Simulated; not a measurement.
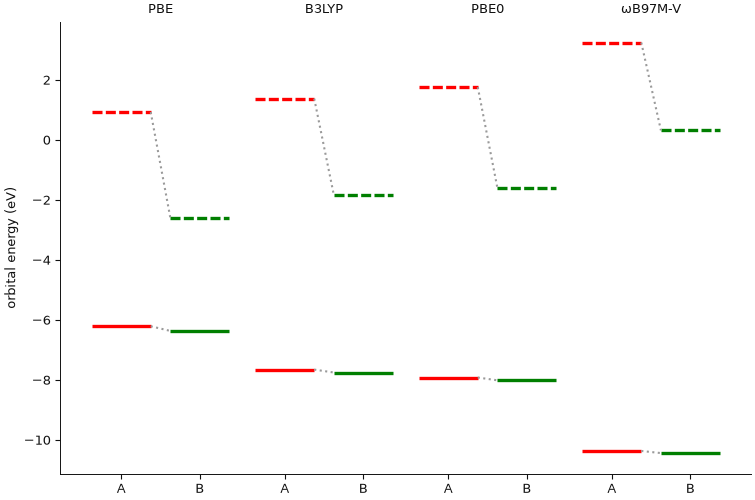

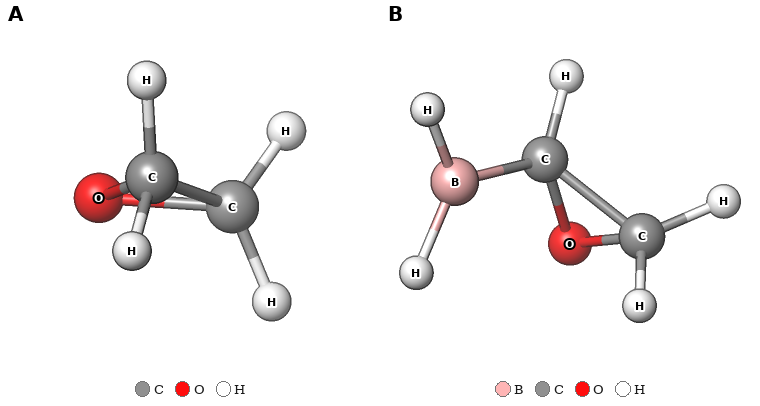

One change: A, C₂H₄O (SMILES C1CO1), becomes B, C₂H₅BO (SMILES B[C@H]1CO1). H on C is replaced by BH₂. HOMO (solid) and LUMO (dashed) computed in def2-TZVPP at PBE0-D4/def2-TZVP geometries, both minima by their frequencies, gas phase. Empty levels above zero depend strongly on the basis.

Q: What does the change do to HOMO and LUMO?

A: PBE: the HOMO falls by 0.16 eV, the LUMO falls by 3.53 eV, and the separation goes from 7.14 to 3.77 eV. B3LYP: the HOMO falls by 0.10 eV, the LUMO falls by 3.22 eV, and the separation goes from 9.03 to 5.91 eV. PBE0: the HOMO falls by 0.09 eV, the LUMO falls by 3.36 eV, and the separation goes from 9.68 to 6.41 eV. ωB97M-V: the HOMO falls by 0.07 eV, the LUMO falls by 2.93 eV, and the separation goes from 13.61 to 10.76 eV.

Q: Do the functionals agree on the effect?

A: They agree on the direction for both levels; the HOMO shift lies between −0.16 and −0.07 eV and the LUMO shift between −3.53 and −2.93 eV, while the separations themselves differ by up to 7.0 eV between functionals.
